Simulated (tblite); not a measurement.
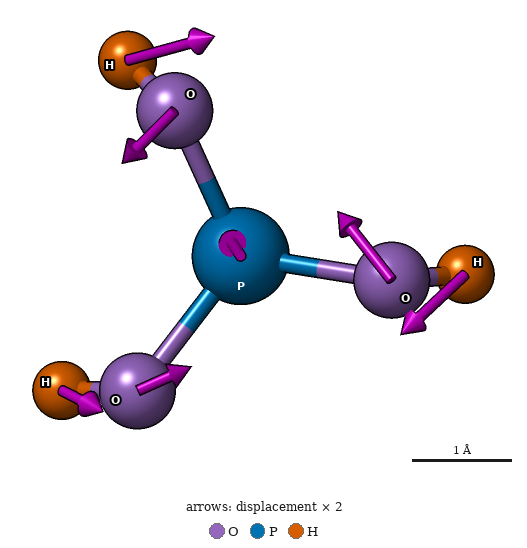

This is a relaxation of PH3O3. The starting structure is drawn; purple arrows show the displacements, magnified 2 times. The two geometries are superimposed by the best rigid fit.

A ball-and-stick model, seen face on.

Level of theory: GFN2-xTB geometry optimisation, gas phase (tblite 0.8.0). 

Question: What happened in the run?

Answer: After 90 geometry steps the energy has fallen by 172.9 kJ/mol. The atom that moves furthest after the best rigid fit is an H atom (0.57 Å). Largest moves by element: H 0.57 Å, O 0.48 Å, P 0.43 Å. Among the contacts that change: O–P 1.736 → 1.632 Å, O–P 1.710 → 1.632 Å, H–O 0.999 → 0.955 Å. Bond angles that change, for instance: O–P–O 113.9° → 97.8°, O–P–O 112.1° → 97.8°, O–P–O 109.6° → 97.8°. Groups turn about O–P by about 75°, O–P by about 55°.
